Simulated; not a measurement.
# The band structure of 2H-TiI₂ monolayer

2H-TiI₂ monolayer, with a = 3.702 Å in the plane. The plot shows bands calculated with the PBE functional (a plane-wave cutoff of 420 eV and 12 × 12 × 1 k-points). Zero is the top of the valence band.

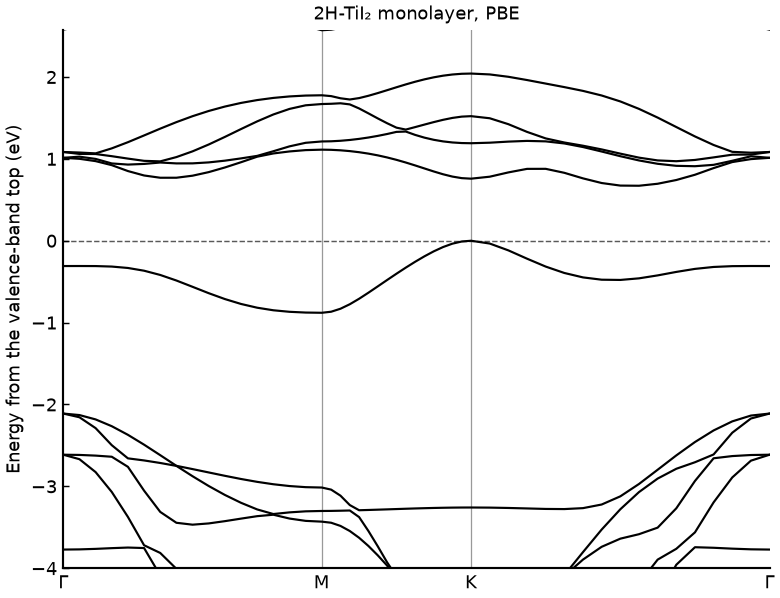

Along this path the valence-band top lies at K and the conduction-band bottom between Γ and K (about 44 % of the way from Γ). That makes an indirect gap of 0.67 eV. Vertical transitions start at 0.76 eV, at K. The uppermost valence band stands alone and spans 0.9 eV. Spin–orbit coupling is left out.

| point | highest filled (eV) | lowest empty (eV) | difference (eV) |
| --- | --- | --- | --- |
| Γ | −0.31 | 1.01 | 1.32 |
| M | −0.88 | 1.11 | 1.99 |
| K | 0.00 | 0.76 | 0.76 |

Run time: 16 s on 2 threads of Arm Neoverse V1, shared host (SCF, bands and DOS, PBE-D3(BJ), TiI2, 3 atoms, k-mesh 12×12×1, cutoff 420 eV).
